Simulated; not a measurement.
# C3H9NSi: what the fields show

Input file:

```
crystal:
  periodic: [false, false, false]
  atoms:
    - { symbol: C, position_ang: [-1.7007, 0.9058, 0.5657] }
    - { symbol: "N", position_ang: [-0.3519, 0.9916, 0.153] }
    - { symbol: C, position_ang: [0.0567, -0.2737, -0.4594] }
    - { symbol: C, position_ang: [0.7488, -1.3145, 0.4145] }
    - { symbol: Si, position_ang: [2.0433, -0.5997, -0.5414] }
    - { symbol: H, position_ang: [-2.0299, 1.9195, 1.0113] }
    - { symbol: H, position_ang: [-1.897, 0.1643, 1.2969] }
    - { symbol: H, position_ang: [-2.3644, 0.7985, -0.3145] }
    - { symbol: H, position_ang: [-0.2077, 1.7891, -0.4513] }
    - { symbol: H, position_ang: [-0.3494, -0.5566, -1.372] }
    - { symbol: H, position_ang: [0.4193, -2.3558, 0.2088] }
    - { symbol: H, position_ang: [0.7121, -1.1445, 1.5061] }
    - { symbol: H, position_ang: [2.6324, 0.6996, -0.1003] }
    - { symbol: H, position_ang: [2.2755, -1.053, -1.8887] }
basis:
  gaussian: { orbitals: def2-SVP }
hamiltonian:
  xc: pbe
relax:
  f_tol: 0.015
  max_steps: 40
output:
  orbitals: {}
```

Launched as:

```sh
dft run input.yaml --threads 2 --pin off --max-ram 3072MiB --backend cpu --events-out ev --progress --plain --runs-dir out
```

The fields are those of the relaxed geometry.

All numbers below come from an electronic-structure code, RKS PBE/def2-SVP.

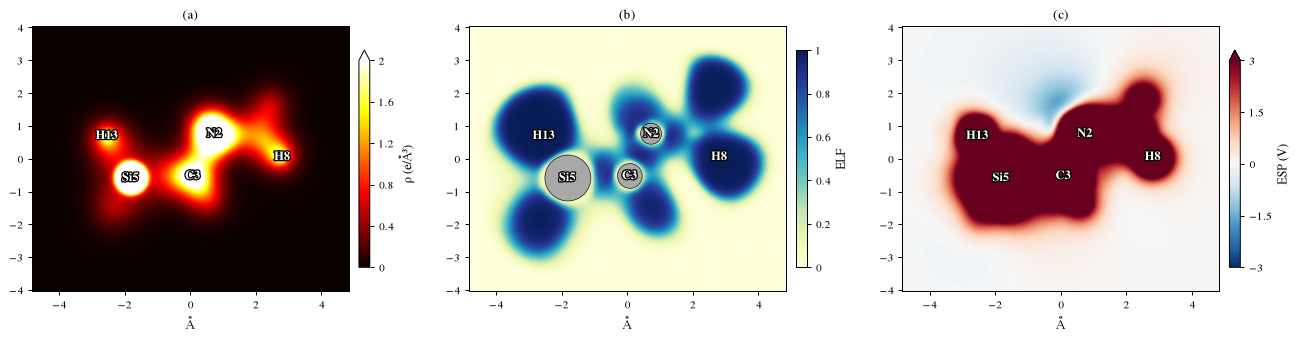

Figure 1. (a) total electron density; (b) ELF; (c) electrostatic potential on the plane of atoms N2, C3 and Si5. Grey discs cover the atomic cores in the ELF map.

> What does the map show?

- Atoms in the plane: N, C, Si and H.
- C–N (1.44 Å): ρ at the midpoint is about 2 e/Å³; the ELF peaks at about 0.95 between the atoms (localised, covalent bonding).
- C–Si (1.89 Å): the density is about 0.84 e/Å³ at the midpoint; the ELF peaks at about 0.90 between the atoms: localised, covalent bonding.
- Si–H (1.49 Å): ρ at the midpoint is about 0.75 e/Å³; the ELF climbs to about 1 towards the hydrogen, as it does in any bond to H.
- The ELF also peaks beside N2, away from the bonds: lone-pair regions.
- In this plane, outside the dense part of the molecule, the potential is most negative (−1.6 V) near N2.

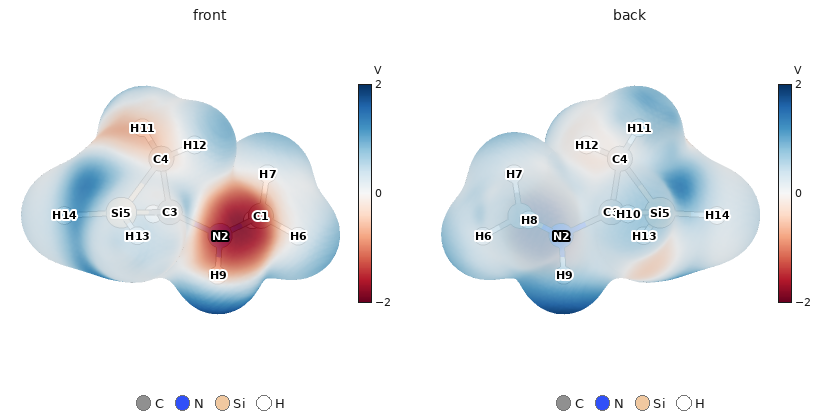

Figure 2. The electrostatic potential painted on the density surface at 0.004 e/bohr³, seen from the front and from behind; the colour scale runs from red (negative) to blue (positive).

> Which sites attract a positive test charge, and which a negative one?

A positive charge is drawn to the negative regions and a negative charge to the positive ones. The most negative region (about −1.8 V) lies over N2, the most positive (about +1.8 V) over H9. N2 is a likely acceptor of a hydrogen bond.

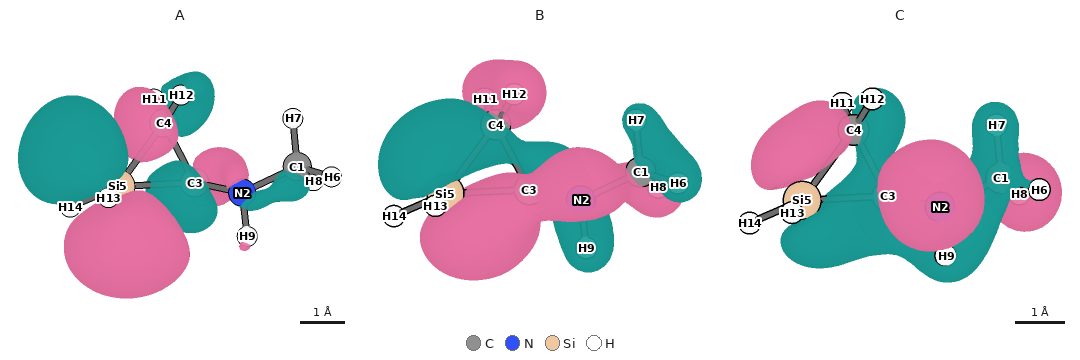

Figure 3. Three frontier orbitals at ±0.08 Å⁻³ᐟ² (teal and pink are the two phases), in no order.

> Order the three orbitals by energy and name them.

B is the HOMO−1 (−5.75 eV). By Hirshfeld shares it lies mainly on Si5 (about 30 %), C3 (about 20 %), C4 (about 15 %) and N2 (about 15 %). C is the HOMO (−4.79 eV). Its weight (Hirshfeld) is mainly on N2 (about 50 %), Si5 (about 10 %), C3 (about 10 %), C1 (about 5 %), H10 (about 5 %) and C4 (about 5 %). A is the LUMO (−0.20 eV). By Hirshfeld shares it lies mainly on Si5 (about 50 %), C3 (about 15 %) and C4 (about 10 %).

> What is the HOMO–LUMO gap?

4.59 eV between the orbital energies.

Run time: the PBE/def2-SVP relaxation behind this (14 atoms in its input) took 27 s on 2 threads of Arm Neoverse V1, with a peak memory of 0.16 GiB. The host was shared, so the time is rough. The program was a development build.
